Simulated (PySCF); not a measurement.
```xyz
20
charge 1, multiplicity 1
C    -2.2925    1.1674    0.1821
O    -1.0511    0.4715    0.0999
C    -1.0370   -0.8727    0.7137
B     0.4615   -1.3476    0.3827
C     0.9378   -2.7849    0.7290
P     1.2391    0.1072   -0.5483
Si    1.7440    2.2442    0.2563
H    -2.0498    2.2531    0.2300
H    -2.8145    0.8638    1.0561
H    -2.8330    0.8201   -0.7785
H    -1.4079   -0.7326    1.7039
H    -1.8765   -1.4396    0.1982
H     1.2297   -3.0533    1.7657
H     0.0789   -3.5273    0.7628
H     1.7813   -3.1768    0.2036
H     2.3164   -0.1837   -1.2750
H     0.3145    0.0261   -1.6961
H     0.9158    2.1655    1.4531
H     1.4107    3.3391   -0.6969
H     3.1122    2.0902    0.3351
```

Geometry: a frame of a GFN2-xTB molecular-dynamics simulation, not a minimum.

Describe the molecule in this file.

The species is C₃H₁₃BOPSi⁺. Its SMILES string is `COCB(C)[PH2+][SiH3]`. It has no ring. Among its groups: ether, Si–H bond. Coordination, clear cases only: 2 C tetrahedral; 1 O bent; 1 B trigonal planar; 1 Si tetrahedral.

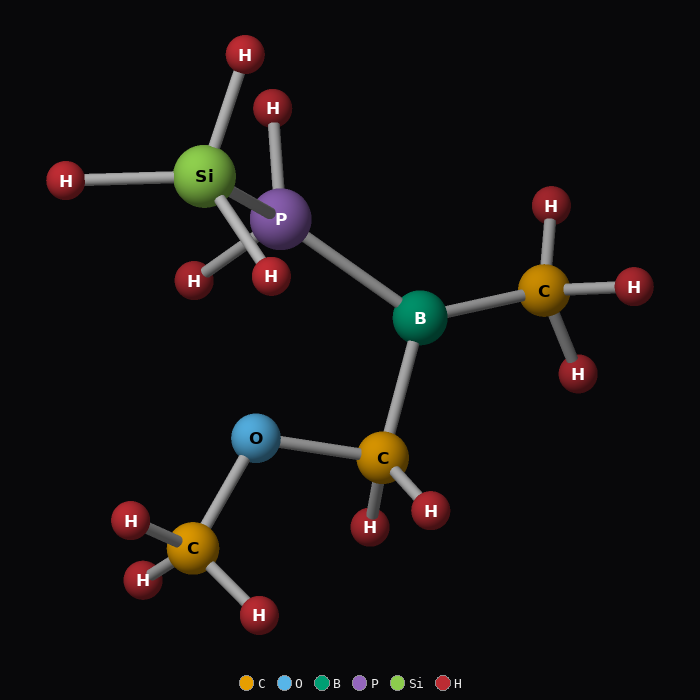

Time and hardware: the PBE0/pcSseg-1 NMR shielding run behind this (20 atoms in its input) took 90 s on one thread (processor not recorded).
